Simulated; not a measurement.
# YSb (model cell, started as CsCl type): a soft mode frozen in

Aim: this structure of YSb (model cell, started as CsCl type) is to be tested for unstable modes, and one is followed downhill.

Calculated with an electronic-structure code; DFT PBE, scalar-relativistic, plane waves, PAW.

The structure was built from a prototype and need not be the compound's stable phase.

## Step 1: The structure

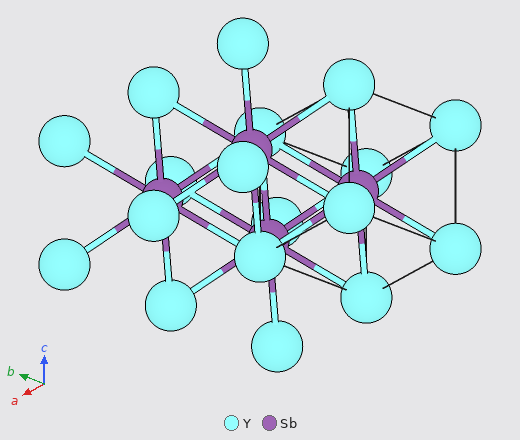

Start, viewed from a free direction; yttrium light teal, antimony purple. 2×2×1 cells are drawn. Some periodic images of atoms are drawn too.

## Step 2: Phonons on a q mesh

The cell comes from relaxations at this level that are not shown. Stability and thermal properties need the whole zone. Linear response on a 4×4×4 q mesh gives force constants as far as a supercell of that size would.

File input.yaml:

```yaml
crystal:
  lattice:
    - [3.8018318259, 0.0, 0.0]
    - [0.0, 3.8018318259, 0.0]
    - [0.0, 0.0, 3.8018318259]
  atoms:
    - { symbol: "Y", position: [0.0, 0.0, 0.0] }
    - { symbol: Sb, position: [0.5, 0.5, 0.5] }
kpoints:
  mp_grid: { grid: [12, 12, 12] }
hamiltonian:
  xc: pbe
scf:
  occupations: { method: methfessel_paxton, width: 0.2 }
output:
  eigenvalues: true
phonons:
  method: dfpt
  qmesh: [4, 4, 4]
  temperatures: { t_max: 1000, t_step: 50 }
  qpath:
    path:
      - [[0.0, 0.0, 0.0], [0.0, 0.5, 0.0], [0.5, 0.5, 0.0], [0.0, 0.0, 0.0], [0.5, 0.5, 0.5], [0.0, 0.5, 0.0]]
      - [[0.5, 0.5, 0.5], [0.5, 0.5, 0.0]]
    npoints: 10
```

Started as:

```console
> dft run input.yaml --threads 4 --pin off --max-ram 7168MiB --backend cpu --events-out ev --progress --plain --runs-dir out
```

Numbers of over 12 decimals in the logs are rounded to 6 here.

Log:

```text
Engine: dft, aarch64-unknown-linux-gnu
Pseudopotentials: kind: paw
Pseudopotential: Y, paw, valence charge 11, recommended cutoff 420 eV (normal), Y.paw
Pseudopotential: Sb, paw, valence charge 15, recommended cutoff 420 eV (normal), Sb.paw
Functional definition: PBE
  parameter kappa = 0.804
  parameter beta = 0.066725
  exchange = pbe_x(kappa = kappa, mu = beta*pi^2/3)
  correlation = pbe_c(beta = beta)
Crystal: 2 atoms, lattice volume = 54.951 Å³
Basis set: ecut = 420 eV, 1045 PW (Γ), exchange–correlation on 54×54×54 points (8 copies of the dense FFT grid, shifted against one another)
Bands: 17, of which v1, the nominal top of the filled ones, is band 13 counted from 1 (12 counted from 0)
Symmetry: 48 space group operations
k-points: 84 of 1728
Non-local potential: Y, projectors of the file, l = 0: 3, l = 1: 2, l = 2: 2, l = 3: 1
Non-local potential: Sb, projectors of the file, l = 0: 2, l = 1: 2, l = 2: 2, l = 3: 2
PAW form: soft (Blöchl's): semilocal exchange-correlation on the pseudo side does not see the compensation charge
PAW one-centre angular grid: Y, 590 points (default); XC on 64 Gauss nodes
PAW one-centre angular grid: Sb, 590 points (default); XC on 64 Gauss nodes
Initial density: superposition of atomic densities (neutral atoms: chi_scale 0, normalization atom), corrected by the library's trained network
Initial wavefunctions: pseudopotential atomic-orbital guess
Functional: x = pbe(κ = 0.804, μ = 0.219515), c = pbe(β = 0.066725)
SCF iter   1: F=—  HF=-10334.828415 eV  |F-HF|=—  |Δ(HF+E_count)|=         —  Δρ=5.73e-3  dr2=3.91e-2  ethr=1.77e-3  ⟨swp⟩=5.2  Hψ=6718  notcnv=0
preconditioner: auto → Kerker (q_TF=auto, 2.408 Å⁻¹)  [metal: Δε(μ)=0.016 eV  Ē_g=6.259 eV  σ=0.200 eV  W_gap=0.07  n_scr=18 (ndim 8)  ℏωp=14.2 eV  f_vac=0.000  D(μ)=1.54/eV (n_scr^D=6)]
SCF iter   2: F=—  HF=-10334.821481 eV  |F-HF|=—  |Δ(HF+E_count)|=   6.93e-3  S|Δr|=    0.00e0  Δρ=3.01e-3  dr2=9.62e-3  ethr=1.51e-4  ⟨swp⟩=1.0  Hψ=2103  notcnv=0
SCF iter   3: F=—  HF=-10334.819992 eV  |F-HF|=—  |Δ(HF+E_count)|=   1.49e-3  S|Δr|=    0.00e0  Δρ=6.84e-4  dr2=2.71e-4  ethr=3.70e-5  ⟨swp⟩=2.0  Hψ=1691  notcnv=0
SCF iter   4: F=—  HF=-10334.820002 eV  |F-HF|=—  |Δ(HF+E_count)|=   1.02e-5  S|Δr|=    0.00e0  Δρ=2.50e-4  dr2=2.71e-5  ethr=1.04e-6  ⟨swp⟩=2.9  Hψ=2307  notcnv=0
SCF iter   5: F=—  HF=-10334.820016 eV  |F-HF|=—  |Δ(HF+E_count)|=   1.40e-5  S|Δr|=    0.00e0  Δρ=5.36e-5  dr2=1.53e-6  ethr=1.04e-7  ⟨swp⟩=2.4  Hψ=2219  notcnv=0
SCF iter   6: F=—  HF=-10334.820017 eV  |F-HF|=—  |Δ(HF+E_count)|=   9.42e-7  S|Δr|=    0.00e0  Δρ=8.77e-6  dr2=2.98e-8  ethr=5.90e-9  ⟨swp⟩=2.2  Hψ=1895  notcnv=0
SCF iter   7: F=—  HF=-10334.820017 eV  |F-HF|=—  |Δ(HF+E_count)|=   2.74e-8  S|Δr|=    0.00e0  Δρ=2.09e-6  dr2=1.60e-9  ethr=1.15e-10  ⟨swp⟩=2.4  Hψ=2481  notcnv=0
SCF iter   8: F=—  HF=-10334.820017 eV  |F-HF|=—  |Δ(HF+E_count)|=  3.60e-10  S|Δr|=    0.00e0  Δρ=3.21e-7  dr2=4.09e-11  ethr=6.14e-12  ⟨swp⟩=2.0  Hψ=2446  notcnv=0
SCF iter   9: F=-10334.820017 eV  HF=-10334.820017 eV  |F-HF|=0.00e0  |Δ(HF+E_count)|=  2.00e-11  S|Δr|=    0.00e0  Δρ=3.94e-8  dr2=5.35e-13  ethr=1.00e-12  ⟨swp⟩=5.4  Hψ=5708  notcnv=0
SCF 1 converged in 9 iterations: F = -10334.820017 eV  dr2 = 5.35e-13
  greatest PAW one-centre occupation: 0.995 electrons in one spin orbital (limit 2), on the Sb atom at site 1 (counted from 0), in its partial waves of l = 2
Initial density: read from a saved state, or passed on in memory by an earlier SCF of this step, an earlier step, the calling program or the single point that the run made first
iter 1 solved again at ethr=2.05e-7 eV; its pass at ethr=3.10e-3 eV (dr2=5.33e-5 eV) is discarded
SCF iter   1: F=—  HF=-10334.820016 eV  |F-HF|=—  |Δ(HF+E_count)|=         —  Δρ=1.09e-6  dr2=2.71e-10  ethr=2.05e-7  ⟨swp⟩=3.2  Hψ=10673  notcnv=0
eigensolver tolerance schedule: the retry pair's looser diagonalisation over-reported the residual by 196290.92 of it (diagonalisation noise at an unbounded share of the residual, at the tolerance the schedule requests for it); recorded, not acted on — ethr = c·dr2/N_el stays at c = 1.0e-1
preconditioner: auto → Kerker (q_TF=auto, 2.408 Å⁻¹)  [metal: Δε(μ)=0.009 eV  Ē_g=6.164 eV  σ=0.200 eV  W_gap=0.04  n_scr=18 (ndim 8)  ℏωp=14.2 eV  f_vac=0.000  D(μ)=1.76/eV (n_scr^D=18)]
SCF iter   2: F=—  HF=-10334.820017 eV  |F-HF|=—  |Δ(HF+E_count)|=   9.68e-7  S|Δr|=    0.00e0  Δρ=6.25e-7  dr2=9.79e-11  ethr=1.04e-12  ⟨swp⟩=3.7  Hψ=3809  notcnv=0
SCF iter   3: F=—  HF=-10334.820017 eV  |F-HF|=—  |Δ(HF+E_count)|=  4.37e-11  S|Δr|=    0.00e0  Δρ=3.93e-7  dr2=3.75e-11  ethr=1.00e-12  ⟨swp⟩=1.0  Hψ=1428  notcnv=0
SCF iter   4: F=—  HF=-10334.820017 eV  |F-HF|=—  |Δ(HF+E_count)|=  1.82e-11  S|Δr|=    0.00e0  Δρ=2.11e-7  dr2=1.05e-11  ethr=1.00e-12  ⟨swp⟩=1.0  Hψ=1428  notcnv=0
SCF iter   5: F=-10334.820017 eV  HF=-10334.820017 eV  |F-HF|=5.46e-12  |Δ(HF+E_count)|=  1.82e-12  S|Δr|=    0.00e0  Δρ=1.17e-7  dr2=3.13e-12  ethr=1.00e-12  ⟨swp⟩=2.4  Hψ=3078  notcnv=0
SCF 2 converged in 5 iterations: F = -10334.820017 eV  dr2 = 3.13e-12
phonons: the bands overlap, so this run is a metal and interpolates without the dipole-dipole term. If the crystal is really an insulator or semiconductor, its LO-TO splitting is missing
NSCF: frozen V_eff on 84 k-points
NSCF: frozen V_eff on 196 k-points
DFPT response loops at q = (0, 0, 0) (fractional): preconditioner auto → Kerker (q_TF=auto, 2.408 Å⁻¹) (partly filled bands, converged f_vac=0.000); β = 1.00, the filter's whole step (`scf.mixing.beta` (0.50) is not read by the response loops under this deck's `scf.mixing.preconditioner`; to damp them name `kerker` or `kerker_dos`, under which they read `scf.mixing.beta`, and type it under 1.00, their step now; both keys bind the ground state too); Broyden in place of MSR1
NSCF: frozen V_eff on 1176 k-points
DFPT response loops at q = (0, 0, 0.25) (fractional): mixed as the last ones told, above
NSCF: frozen V_eff on 686 k-points
DFPT response loops at q = (0, 0, -0.5) (fractional): mixed as the last ones told, above
NSCF: frozen V_eff on 2016 k-points
DFPT response loops at q = (0, 0.25, 0.25) (fractional): mixed as the last ones told, above
NSCF: frozen V_eff on 1176 k-points
DFPT response loops at q = (0, 0.25, -0.5) (fractional): mixed as the last ones told, above
NSCF: frozen V_eff on 686 k-points
DFPT response loops at q = (0, -0.5, -0.5) (fractional): mixed as the last ones told, above
NSCF: frozen V_eff on 1872 k-points
DFPT response loops at q = (0.25, 0.25, 0.25) (fractional): mixed as the last ones told, above
NSCF: frozen V_eff on 2016 k-points
DFPT response loops at q = (0.25, 0.25, -0.5) (fractional): mixed as the last ones told, above
NSCF: frozen V_eff on 1176 k-points
DFPT response loops at q = (0.25, -0.5, -0.5) (fractional): mixed as the last ones told, above
NSCF: frozen V_eff on 392 k-points
DFPT response loops at q = (-0.5, -0.5, -0.5) (fractional): mixed as the last ones told, above
SCF converged after 9 iterations
Stability not checked: this state was not tested for a lower state beside it, because cold or Methfessel-Paxton smearing, or corrected tetrahedra, fill the levels in a way that the test cannot read (fill_not_monotonic; see scf.lower_state_search)
Free energy (F): -10334.820017 eV
Harris-Foulkes:  -10334.820017 eV  (|F-HF|=0.00e0)
Internal energy: -10334.821375 eV  (E = F + TS)
E sigma→0 (E₀):  -10334.820357 eV
Entropy (-TS):   0.001358 eV (0.679 meV/atom)
Fermi energy:    11.540290 eV
--- Per-component energies (eV) ---
  E_band       = -240.008474
  E_kinetic    = 513.336474
  E_local      = -2052.490123  (includes V_loc(G=0)·N_el)
  E_nonlocal   = 412.785008
  E_hartree    = 866.521026
  E_xc         = -312.756021
  E_vxc        = -296.750957  (∫ρ·V_xc dr)
  E_paw        = -7401.920171  (= ΣΔE_a)
  E_vpaw       = -549.930912  (= ΣTr[D̂ρ^β])
  E_aug_tail   = 0.000002  (compensation charges beyond the density's cutoff)
  E_ewald      = -2360.297569
  E_smearing   = 0.001358  (= −TS)
  E_closure    = 0.000000  (closes the sum)
  Σ components = -10334.820017   (vs F -10334.820017, Δ=0.00e0)
--- Band table (eV; the first three rows and the last of 84) ---
  k-point 0: bands = [... 9 lower, 0.9718, 10.8849, 10.8849, 11.8850, 11.8850, 11.8850, 14.5900, 14.5900]
  k-point 1: bands = [... 9 lower, 1.0404, 10.4089, 10.9236, 11.7874, 11.7874, 12.0149, 14.6020, 14.7286]
  k-point 2: bands = [... 9 lower, 1.2391, 9.4045, 11.0345, 11.5517, 11.5517, 12.4160, 14.6354, 15.0992]
  k-point 83: bands = [... 9 lower, 4.0945, 7.7583, 7.7583, 7.7583, 14.3159, 14.3159, 14.3159, 16.0506]
--- Phonons (Γ-DFPT): 2 representative perturbations + reference (Σ response iterations 6) ---
  ASR residual: 1.262e-5 → 0.000e0 eV/Å²; symmetrization residual: 2.291e-5 eV/Å²
  ASR residual per site (eV/Å²): 2.25e-6 1.26e-5
  Γ frequencies (cm⁻¹): 0.00 0.00 0.00 96.28 96.28 96.28
--- Phonons (arbitrary-q DFPT): 10 irreducible q on the 4×4×4 mesh ---
  q = [0.0000, 0.0000, 0.0000] (star 1, of the zone-centre solve; hermiticity 2.62e-5, symmetrization 5.22e-12): -0.00 -0.00 0.00 96.28 96.28 96.28
  q = [0.0000, 0.0000, 0.2500] (star 6, 4 solved perturbations in 1848 linear systems a pass and spin channel, the states on 588 of 1728 k-point pairs; hermiticity 2.91e-5, symmetrization 2.15e-12): -50.06 -50.06 79.77 80.21 80.21 113.45
  q = [0.0000, 0.0000, -0.5000] (star 3, 4 solved perturbations in 1078 linear systems a pass and spin channel, the states on 343 of 1728 k-point pairs; hermiticity 6.15e-14, symmetrization 6.49e-13): -72.88 -72.88 59.19 59.19 113.21 120.21
  q = [0.0000, 0.2500, 0.2500] (star 12, 4 solved perturbations in 3108 linear systems a pass and spin channel, the states on 1008 of 1728 k-point pairs; hermiticity 1.03e-5, symmetrization 4.91e-13): -51.04 56.64 76.34 79.07 92.32 127.84
  q = [0.0000, 0.2500, -0.5000] (star 12, 6 solved perturbations on 588 of 1728 k-point pairs; hermiticity 6.19e-6, symmetrization 1.95e-13): -43.92 53.73 69.68 71.07 118.28 135.95
  q = [0.0000, -0.5000, -0.5000] (star 3, 4 solved perturbations in 1078 linear systems a pass and spin channel, the states on 343 of 1728 k-point pairs; hermiticity 1.08e-5, symmetrization 1.68e-13): -80.13 -45.39 59.05 59.05 141.26 141.26
  q = [0.2500, 0.2500, 0.2500] (star 8, 2 solved perturbations on 936 of 1728 k-point pairs; hermiticity 7.78e-6, symmetrization 3.67e-13): 52.97 52.97 76.42 100.42 112.28 112.28
  q = [0.2500, 0.2500, -0.5000] (star 12, 4 solved perturbations in 3108 linear systems a pass and spin channel, the states on 1008 of 1728 k-point pairs; hermiticity 6.02e-6, symmetrization 4.70e-12): 59.85 67.77 73.49 85.01 119.26 135.73
  q = [0.2500, -0.5000, -0.5000] (star 6, 4 solved perturbations in 1848 linear systems a pass and spin channel, the states on 588 of 1728 k-point pairs; hermiticity 9.31e-6, symmetrization 4.59e-13): 73.07 77.65 77.65 85.33 132.66 132.66
  q = [-0.5000, -0.5000, -0.5000] (star 1, 2 solved perturbations on 196 of 1728 k-point pairs; hermiticity 2.12e-13, symmetrization 7.73e-12): 93.51 93.51 93.51 114.40 114.40 114.40
  sum rule: each row above includes the acoustic sum rule's correction from the zone centre's row sums; it moved no ω² by more than (0.17 cm⁻¹)²
  mesh force constants: q→R imaginary residual 3.19e-18; ASR residual 1.262e-5 → 0.000e0 eV/Å²; symmetrization residual 1.332e-15 eV/Å²
  interpolated dispersion: 62 rows × 6 modes
  density of states and harmonic sums: on the 16×16×16 q-mesh, interpolated from the force constants of a 4×4×4 supercell (no non-analytic term)
  largest difference from the sums on the solved wave vectors: F 8.26e-3 eV, S 1.62e-5 and C_V 4.98e-6 eV/K
  zero-point energy: 0.028259 eV/cell   skipped modes (ω ≤ 0): 148, of them read as no rigid motion or as one in doubt: 145 (8.540e-1 modes/cell left out, lowest -80.13 cm⁻¹)   left out of the sums: 1.42e-1 of the cell's modes: C_V's classical limit lies that fraction below 3 k_B per atom; for a crystal, a wire or a layer, F and S can be off by more, and a phonons.interpolated_qmesh denser along its periods is the remedy for the sampling
```

Elapsed: 7.2 min, on 4 threads of Arm Neoverse V1, shared host; peak memory 2.3 GiB; 28 min of CPU time.

This step gave:

* volume per atom: 27.48 Å³
* gap on the k-mesh: 0 eV
* sum-rule residual before enforcement: 1.26e-5 eV/Å²
* lowest frequency on the path: -80.13 cm⁻¹
* point group: m-3m
* highest frequency on the path or at a solved wavevector: 141.7 cm⁻¹
* highest optical mode at the zone centre (no LO-TO term): 96.28 cm⁻¹
* lowest optical zone-centre mode: 96.28 cm⁻¹
* lowest mode on the q mesh (acoustic modes at Γ apart): -80.13 cm⁻¹

Frequencies (cm⁻¹) solved at each irreducible wavevector; negative means imaginary. Frequencies by wavevector, by row:

```
q in reciprocal lattice units  star  mode 1  mode 2  mode 3  mode 4  mode 5  mode 6
                        0 0 0     1       0       0       0    96.3    96.3    96.3
                     0 0 0.25     6   -50.1   -50.1    79.8    80.2    80.2   113.5
                     0 0 -0.5     3   -72.9   -72.9    59.2    59.2   113.2   120.2
                  0 0.25 0.25    12     -51    56.6    76.3    79.1    92.3   127.8
                  0 0.25 -0.5    12   -43.9    53.7    69.7    71.1   118.3   135.9
                  0 -0.5 -0.5     3   -80.1   -45.4      59      59   141.3   141.3
               0.25 0.25 0.25     8      53      53    76.4   100.4   112.3   112.3
               0.25 0.25 -0.5    12    59.9    67.8    73.5      85   119.3   135.7
               0.25 -0.5 -0.5     6    73.1    77.7    77.7    85.3   132.7   132.7
               -0.5 -0.5 -0.5     1    93.5    93.5    93.5   114.4   114.4   114.4
```

Interpolated from a 4×4×4 q mesh. The phonon branches at the labelled points (cm⁻¹):

```
    point  branch 1  branch 2  branch 3  branch 4  branch 5  branch 6
        Γ         0         0         0        96        96        96
        X       -73       -73        59        59       113       120
        M       -80       -45        59        59       141       141
        Γ         0         0         0        96        96        96
        R        94        94        94       114       114       114
        X       -73       -73        59        59       113       120
jump to R        94        94        94       114       114       114
        M       -80       -45        59        59       141       141
```

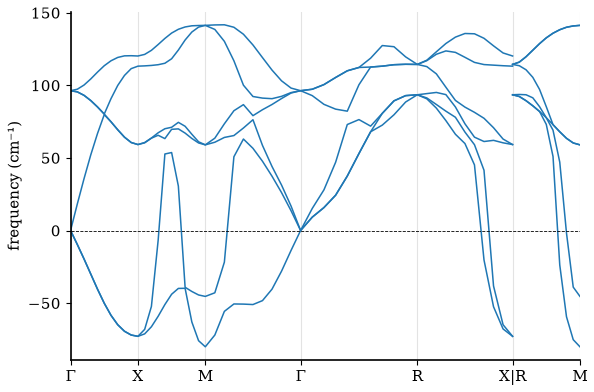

Phonon branches along the path.

Symmetry leaves 10 wavevectors to solve. The lowest mode among them, the acoustic zeros apart, lies at q = (0, -0.5, -0.5) and is imaginary, 80.1i cm⁻¹, so the energy falls along it.

## Step 3: The mode frozen in, largest atomic shift 0 Å

The mode followed lies at q = (0, -0.5, -0.5) with frequency 80.1i cm⁻¹, the softest among the wavevectors solved. At small amplitude the distorted cell has space group no. 129 by a symmetry search on the positions. The undistorted cell that holds it gives the zero of energy on the same k mesh.

System of this step: YSb (model cell, started as CsCl type). Symmetry: Pm-3m, No. 221, cubic system. The conventional cell has a = 3.802 Å, b = 3.802 Å, c = 3.802 Å, α = 90.00°, β = 90.00°, γ = 90.00°. Nearest to Y lie 8 Sb at 3.29 Å. Nearest to Sb lie 8 Y at 3.29 Å. Farther neighbours are not listed.

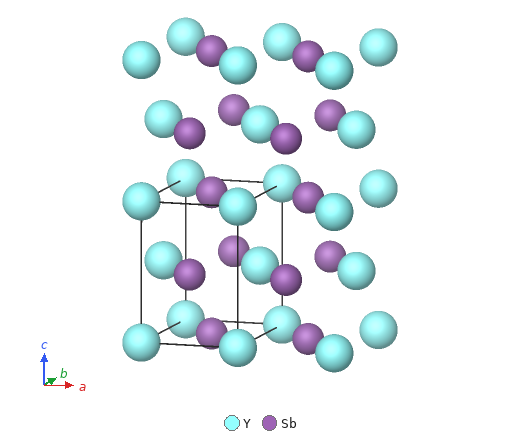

The cell of this step (yttrium teal, antimony purple). 2×1×2 cells are drawn. Some periodic images of atoms are drawn too.

File input.yaml:

```yaml
crystal:
  lattice:
    - [-3.8018318259, 0.0, 0.0]
    - [0.0, -3.8018318259, -3.8018318259]
    - [0.0, -3.8018318259, 3.8018318259]
  atoms:
    - { symbol: "Y", position: [0.0, 0.5, 0.5] }
    - { symbol: "Y", position: [0.0, 1.0, 0.0] }
    - { symbol: Sb, position: [0.5, 0.0, 0.5] }
    - { symbol: Sb, position: [0.5, 0.5, 0.0] }
kpoints:
  mp_grid: { grid: [12, 8, 8] }
hamiltonian:
  xc: pbe
scf:
  occupations: { method: methfessel_paxton, width: 0.2 }
output:
  forces: true
  stress: true
  eigenvalues: true
```

Log:

```text
[...]
Crystal: 4 atoms, lattice volume = 109.903 Å³
Basis set: ecut = 420 eV, 2101 PW (Γ), exchange–correlation on 54×72×72 points (8 copies of the dense FFT grid, shifted against one another)
Bands: 32, of which v1, the nominal top of the filled ones, is band 26 counted from 1 (25 counted from 0)
Symmetry: 32 space group operations
[...]
k-points: 105 of 768
[...]
k-point 0: bands = [... 22 lower, 10.6615, 10.8839, 10.8846, 11.8857, 11.8859, 11.8859, 13.1605, 13.1605, ... 2 higher]
  k-point 1: bands = [... 22 lower, 10.5637, 10.7054, 10.9456, 11.6009, 11.7824, 12.2524, 12.5222, 13.2033, ... 2 higher]
  k-point 2: bands = [... 22 lower, 9.9716, 10.0479, 11.4817, 11.5581, 11.5818, 11.9734, 12.8966, 13.3290, ... 2 higher]
  k-point 104: bands = [... 22 lower, 8.3955, 8.3955, 10.6601, 10.6601, 13.1596, 13.1596, 13.1608, 13.1608, ... 2 higher]
[key lines of the parts left out:]
SCF converged after 6 iterations
Free energy (F): -20669.636927 eV
Fermi energy:    11.541830 eV
P = ⅓ Tr σ = 0.0316 GPa (0.316 kbar)
```

It took 4.5 s on 4 threads; peak memory 0.58 GiB.

This step gave:

```yaml
pressure: 0.03158 GPa
energy_from_the_undistorted_cell: 0 meV/atom
```

The run ends at a pressure of 0.03 GPa.

## Step 4: The mode frozen in, largest atomic shift 0.22 Å

The atoms are moved along the unstable eigenvector, the largest shift by 0.22 Å, with the cell fixed.

input.yaml, the sections that differ from step 3:

```yaml
crystal:
  lattice:
    - [-3.8018318259, 0.0, 0.0]
    - [0.0, -3.8018318259, -3.8018318259]
    - [0.0, -3.8018318259, 3.8018318259]
  atoms:
    - { symbol: "Y", position: [0.0, 0.5, 0.5] }
    - { symbol: "Y", position: [0.0, 1.0, 0.0] }
    - { symbol: Sb, position: [0.4421331584, 0.0, 0.5] }
    - { symbol: Sb, position: [0.5578668416, 0.5, 0.0] }
# kpoints, hamiltonian, scf, output: as in step 3
```

Log:

```text
[...]
Crystal: 4 atoms, lattice volume = 109.903 Å³
Basis set: ecut = 420 eV, 2101 PW (Γ), exchange–correlation on 54×72×72 points (8 copies of the dense FFT grid, shifted against one another)
Bands: 32, of which v1, the nominal top of the filled ones, is band 26 counted from 1 (25 counted from 0)
Symmetry: 16 space group operations
[...]
k-points: 105 of 768
[...]
k-point 0: bands = [... 22 lower, 10.6384, 10.6610, 10.8684, 11.6619, 11.6619, 11.9902, 13.3939, 13.3939, ... 2 higher]
  k-point 1: bands = [... 22 lower, 10.4923, 10.5262, 10.9389, 11.4264, 11.8952, 12.0390, 12.7350, 13.4501, ... 2 higher]
  k-point 2: bands = [... 22 lower, 9.8551, 10.0126, 11.3441, 11.4578, 11.7029, 12.2080, 12.6385, 13.6238, ... 2 higher]
  k-point 104: bands = [... 22 lower, 8.4413, 8.4413, 10.4107, 10.4107, 13.1172, 13.1172, 13.1588, 13.1588, ... 2 higher]
[key lines of the parts left out:]
SCF converged after 6 iterations
Free energy (F): -20669.701231 eV
Fermi energy:    11.513586 eV
P = ⅓ Tr σ = 0.9252 GPa (9.252 kbar)
```

Wall time 4.9 s (4 threads); peak memory 0.58 GiB; 19 s of CPU time.

Numbers from this step:

```
pressure                         : 0.9252 GPa
energy from the undistorted cell : -16.49 meV/atom
```

The energy, extrapolated to zero smearing, is -16.49 meV/atom against the undistorted cell.

The run ends at a pressure of 0.93 GPa, with forces up to 0.068 eV/Å.

(Part 1 of 3 ends here.)

[Logs are printed without paths, hosts, clocks, repeated set-up lines and the standing remarks that a program may print on its own settings, such as how far it seeks lower states.]

[Hosts, paths, dates, database ids (printed as entryN), source tags and the programs' standing remarks are cut or masked in the printed files.]
